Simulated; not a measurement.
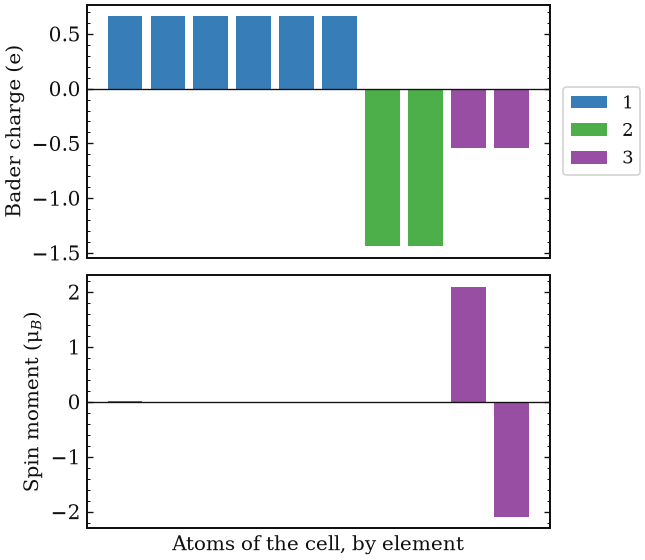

Bader charges of the atoms (positive: electrons lost), with their spin moments below.

The material is Ba3CeO, space group Imma (No. 74), 10 atoms in the cell, a structure borrowed from another compound.

Computed with an electronic-structure code: DFT with PBE, PAW plane waves, spin-polarised, 4×4×4 k mesh, 420 eV cutoff, Fermi-Dirac smearing of 0.1 eV.

Which number is which element?

1 is Ba; 2 is O; 3 is Ce. The Bader charges are Ba +0.66 e, Ce −0.55 e and O −1.44 e.

The run may have settled in a state above the lowest, so this need not be the ground state. The structure was built from a prototype or by substitution, so it need not be a known phase.

Run time: the run behind this (10 atoms in its input) took 4.2 min on 2 threads (processor not recorded). The program was a development build.
